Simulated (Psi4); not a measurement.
# C2H5NO (N-methylformamide): SVWN5/cc-pVDZ

Aim: the energy change on altering one bond length of C2H5NO (N-methylformamide) at SVWN5/cc-pVDZ, from 2 runs. The job is set up through a Python script.

The results are computed with Psi4 1.11.

4 further runs of the same task are left out: 2 that didn't finish, 2 set aside as unsound or not needed.

### 1 The structure to begin with

The species is C2H5NO (9 atoms), meant as a singlet with charge 0. SMILES: `CNC=O`. The coordinates come from a PBE0-D4/def2-TZVP relaxation. This is one conformer, not always the lowest.

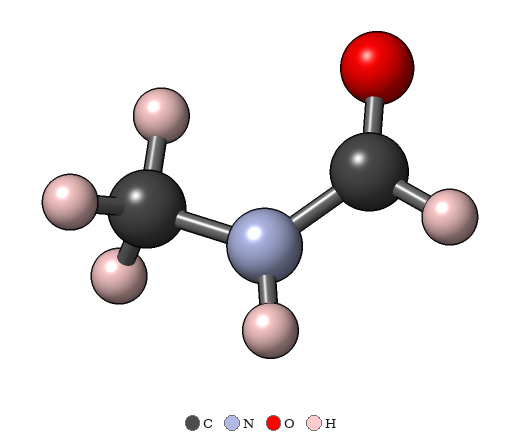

Viewed from a chosen angle; carbon dark grey, nitrogen light blue, oxygen red, hydrogen pink.

### 2 Energy and gradient at SVWN5/cc-pVDZ

File job.py:

```python
import psi4

psi4.set_memory('1600 MB')
psi4.set_num_threads(1)
psi4.set_output_file('psi4.out', False)

geom = psi4.geometry("""
0 1
C     -0.320000     0.595900    -0.882400
N     -0.338700    -0.404500     0.154300
C      0.657300    -0.546900     1.055200
O      1.660900     0.125800     1.103700
H     -0.361800     0.139400    -1.874400
H     -1.155500     1.292800    -0.777800
H      0.613100     1.148900    -0.787900
H     -1.123200    -1.028900     0.223800
H      0.456500    -1.368700     1.768300
symmetry c1
""")

options = {'basis': 'cc-pVDZ', 'puream': True, 'e_convergence': 1e-09, 'd_convergence': 1e-08, 'scf_type': 'pk', 'dft_radial_points': 99, 'dft_spherical_points': 590}
psi4.set_options(options)

e_tot, wfn = psi4.gradient('scf', dft_functional={"name": "SVWN5", "x_functionals": {"LDA_X": {}}, "c_functionals": {"LDA_C_VWN": {}}}, return_wfn=True)
print('gradient / Eh bohr^-1')
print(e_tot.np.round(6))
print(f'energy = {wfn.energy():.10f} Eh')
```

The run is started by

```
$ python job.py
```

psi4.out:

```text
[...]
  Running in c1 symmetry.
[...]
  Nuclear repulsion =  122.004319125453534
[...]
  Multiplicity = 1
[...]
  Nalpha       = 16
  Nbeta        = 16
[...]
    Number of basis functions: 81
[...]
   @RKS iter   1:  -207.10388791383227    3.96495e-02   1.09868e-02 DIIS/ADIIS
[...]
   @RKS iter  12:  -207.48850195590867   -1.83320e-11   5.91943e-09 DIIS
[...]
    Orbital Energies [Eh]
    ---------------------
    Doubly Occupied:
       1A    -18.569920     2A    -13.892762     3A     -9.861796
       4A     -9.810784     5A     -0.939555     6A     -0.842673
       7A     -0.650646     8A     -0.535191     9A     -0.489833
      10A     -0.409940    11A     -0.407349    12A     -0.359024
      13A     -0.341278    14A     -0.338811    15A     -0.219333
      16A     -0.204209
[...]
  @RKS Final Energy:  -207.48850195590867
   => Energetics <=
    Nuclear Repulsion Energy =            122.0043191254535344
    One-Electron Energy =                -525.1363756123748772
    Two-Electron Energy =                 222.1326228176955908
    DFT Exchange-Correlation Energy =     -26.4890682866829295
    Empirical Dispersion Energy =           0.0000000000000000
    VV10 Nonlocal Energy =                  0.0000000000000000
    Total Energy =                       -207.4885019559086743
[...]
 Multipole Moments:
 ------------------------------------------------------------------------------------
     Multipole            Electronic (a.u.)      Nuclear  (a.u.)        Total (a.u.)
 ------------------------------------------------------------------------------------
 L = 1.  Multiply by 2.5417464519 to convert [e a0] to [Debye]
 Dipole X            :          2.0986902           -3.3928353           -1.2941451
 Dipole Y            :         -0.8310069            0.4024922           -0.4285147
 Dipole Z            :          2.4526029           -2.9752147           -0.5226118
 Magnitude           :                                                    1.4599861
[...]
  -Total Gradient:
     Atom            X                  Y                   Z
    ------   -----------------  -----------------  -----------------
       1        0.002349660320     0.012456928259    -0.011378133035
       2       -0.006989289267    -0.011458085018     0.006848866726
       3        0.005169009541    -0.000964991459     0.004891680108
       4       -0.014606480982    -0.011848768072     0.001514161718
       5        0.000443733613     0.004654314575     0.011705637005
       6        0.009387731003    -0.008355730152    -0.000663017374
       7       -0.012859649031    -0.005882296368    -0.003236418202
       8        0.012753008352     0.010011641563    -0.000988997038
       9        0.004355670986     0.011384064111    -0.008688101763
[...]
```

Standard output:

```text
gradient / Eh bohr^-1
[[ 0.00235   0.012457 -0.011378]
 [-0.006989 -0.011458  0.006849]
 [ 0.005169 -0.000965  0.004892]
 [-0.014606 -0.011849  0.001514]
 [ 0.000444  0.004654  0.011706]
 [ 0.009388 -0.008356 -0.000663]
 [-0.01286  -0.005882 -0.003236]
 [ 0.012753  0.010012 -0.000989]
 [ 0.004356  0.011384 -0.008688]]
energy = -207.4885019559 Eh
```

It took 17 s on 1 thread of Intel Xeon Platinum 8488C (Sapphire Rapids), shared host; peak memory 0.6 GiB.

### 3 The distorted shape, same level

File c2h5no.xyz:

```xyz
9
C2H5NO
C     -1.116768     0.709815    -1.603091
N     -1.135468    -0.290585    -0.566391
C      0.657300    -0.546900     1.055200
O      1.660900     0.125800     1.103700
H     -1.158568     0.253315    -2.595091
H     -1.952268     1.406715    -1.498491
H     -0.183668     1.262815    -1.508591
H     -1.919968    -0.914985    -0.496891
H      0.456500    -1.368700     1.768300
```

File job.py:

```python
import psi4

psi4.set_memory(1600000000)
psi4.set_num_threads(1)
psi4.core.set_output_file('c2h5no.out', False)

with open('c2h5no.xyz') as f:
    atoms = ''.join(f.readlines()[2:])
mol = psi4.geometry('0 1\n' + atoms + 'symmetry c1')

options = {'basis': 'cc-pVDZ', 'reference': 'rks', 'puream': True, 'e_convergence': 1e-09, 'd_convergence': 1e-08, 'scf_type': 'pk', 'dft_radial_points': 99, 'dft_spherical_points': 590}
psi4.set_options(options)

result, w = psi4.gradient("scf", dft_functional={"name": "SVWN5", "x_functionals": {"LDA_X": {}}, "c_functionals": {"LDA_C_VWN": {}}}, return_wfn=True)
psi4.oeprop(w, "MAYER_INDICES", "QUADRUPOLE", "WIBERG_LOWDIN_INDICES")
print('gradient / Eh bohr^-1')
print(result.np.round(6))
print(f'energy = {w.energy():.10f} Eh')
```

The run is started by

```
$ python job.py
```

c2h5no.out, cut to the lines that bear on the results:

```text
[...]
  Running in c1 symmetry.
[...]
  Nuclear repulsion =  102.447569516575271
[...]
  Multiplicity = 1
[...]
  Nalpha       = 16
  Nbeta        = 16
[...]
    Number of basis functions: 81
[...]
   @RKS iter   1:  -206.68874021605447   -1.44666e-01   1.27959e-02 DIIS/ADIIS
[...]
   @RKS iter  16:  -207.30868529268014   -4.54747e-13   9.28642e-09 DIIS
[...]
    Orbital Energies [Eh]
    ---------------------
    Doubly Occupied:
       1A    -18.684377     2A    -13.833026     3A     -9.925860
       4A     -9.784505     5A     -1.004969     6A     -0.742700
       7A     -0.566077     8A     -0.555134     9A     -0.442563
      10A     -0.398320    11A     -0.392000    12A     -0.376003
      13A     -0.357909    14A     -0.339626    15A     -0.226417
      16A     -0.141822
[...]
  @RKS Final Energy:  -207.30868529268014
   => Energetics <=
    Nuclear Repulsion Energy =            102.4475695165752711
    One-Electron Energy =                -486.0616037854163096
    Two-Electron Energy =                 202.5092350733745832
    DFT Exchange-Correlation Energy =     -26.2038860972137186
    Empirical Dispersion Energy =           0.0000000000000000
    VV10 Nonlocal Energy =                  0.0000000000000000
    Total Energy =                       -207.3086852926801384
[...]
  -Total Gradient:
     Atom            X                  Y                   Z
    ------   -----------------  -----------------  -----------------
       1       -0.001841119150     0.031213444744    -0.034956006413
       2       -0.057133376199    -0.017345005401    -0.023881230975
       3       -0.018894865841    -0.039356855833     0.026761540025
       4        0.052837556732     0.023763195859     0.014963616433
       5       -0.001366140068     0.004173613790     0.018128513018
       6        0.011567968003    -0.014639957974     0.000447491400
       7       -0.012438772478    -0.010589356355     0.002205933721
       8        0.011522236352     0.014355772215    -0.006789429272
       9        0.015738260113     0.008416381154     0.003122597765
[...]
 Multipole Moments:
 ------------------------------------------------------------------------------------
[...]
```

Standard output:

```text
gradient / Eh bohr^-1
[[-0.001841  0.031213 -0.034956]
 [-0.057133 -0.017345 -0.023881]
 [-0.018895 -0.039357  0.026762]
 [ 0.052838  0.023763  0.014964]
 [-0.001366  0.004174  0.018129]
 [ 0.011568 -0.01464   0.000447]
 [-0.012439 -0.010589  0.002206]
 [ 0.011522  0.014356 -0.006789]
 [ 0.015738  0.008416  0.003123]]
energy = -207.3086852927 Eh
```

Run time: 18 s. Hardware: 1 thread of Intel Xeon Platinum 8488C (Sapphire Rapids), shared host; peak memory 0.58 GiB.

### 4 Outcome

Level: SVWN5/cc-pVDZ.

| quantity | value |
| --- | --- |
| first shape: total energy | -207.48850 Eh |
| first shape: dipole moment | 3.71 D |
| first shape: HOMO energy | -5.56 eV |
| first shape: LUMO energy | -0.15 eV |
| first shape: HOMO–LUMO gap | 5.41 eV |
| first shape: largest force on an atom | 0.970 eV/Å |
| distorted shape: total energy | -207.30869 Eh |
| distorted shape: dipole moment | 1.73 D |
| distorted shape: HOMO energy | -3.86 eV |
| distorted shape: LUMO energy | -3.30 eV |
| distorted shape: HOMO–LUMO gap | 0.56 eV |
| distorted shape: largest force on an atom | 3.307 eV/Å |
| energy change with the N2–C3 bond stretched from 1.351 to 2.431 Å | 4.893 eV |

What this shows: One bond (distorted shape) is far stretched, which a spin-restricted single reference describes badly; a broken-symmetry solution may lie lower. With the N2–C3 bond stretched from 1.351 to 2.431 Å the energy rises by 4.89 eV (113 kcal/mol). The first shape isn't relaxed at this level, so the change isn't measured from a minimum. A restricted reference can't describe the breaking bond well at this length. The largest force (first shape) is 0.97 eV/Å: the shape isn't a stationary point for this species at this level.
